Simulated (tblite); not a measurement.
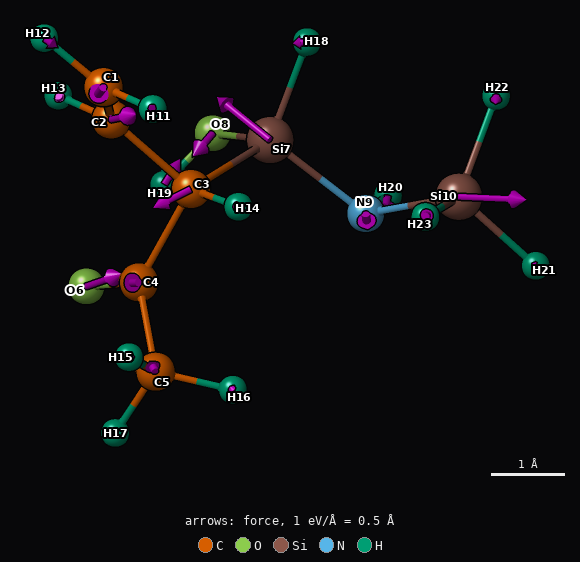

Starting geometry of C5H13NO2Si2 with the computed forces as purple arrows. A ball-and-stick model, seen at a tilt.

The calculation used GFN2-xTB geometry optimisation, gas phase in tblite. 

### What follows when this structure is relaxed?

It isn't relaxed: the largest force vector, on Si10, is 2.31 eV/Å. The final displacements have little in common with the starting forces (cosine between the two patterns 0.13). After 151 geometry steps the energy has fallen by 66.2 kJ/mol. H15 moves most after the best rigid fit: 0.88 Å. Largest moves by element: H 0.88 Å, C 0.63 Å, O 0.39 Å, Si 0.37 Å, N 0.31 Å. Near-neighbour distances that change, for instance: Si7–Si10 2.795 → 3.138 Å, C3–C4 1.535 → 1.484 Å, N9–Si10 1.687 → 1.736 Å, C3–Si7 1.895 → 1.939 Å. Bond angles that change, for instance: Si7–N9–Si10 111.4° → 129.7°, C2–C3–Si7 114.3° → 106.8°, O8–Si7–N9 102.2° → 109.5°. Among other motions, groups turn about C2–C3 by about 25°, Si7–O8 by about 20°.

Run time: the GFN2-xTB geometry optimisation behind this (23 atoms in its input) took 2.9 s on one thread of AMD EPYC 7R43, with a peak memory of 0.19 GiB. The host was shared with other jobs, which can slow a run.
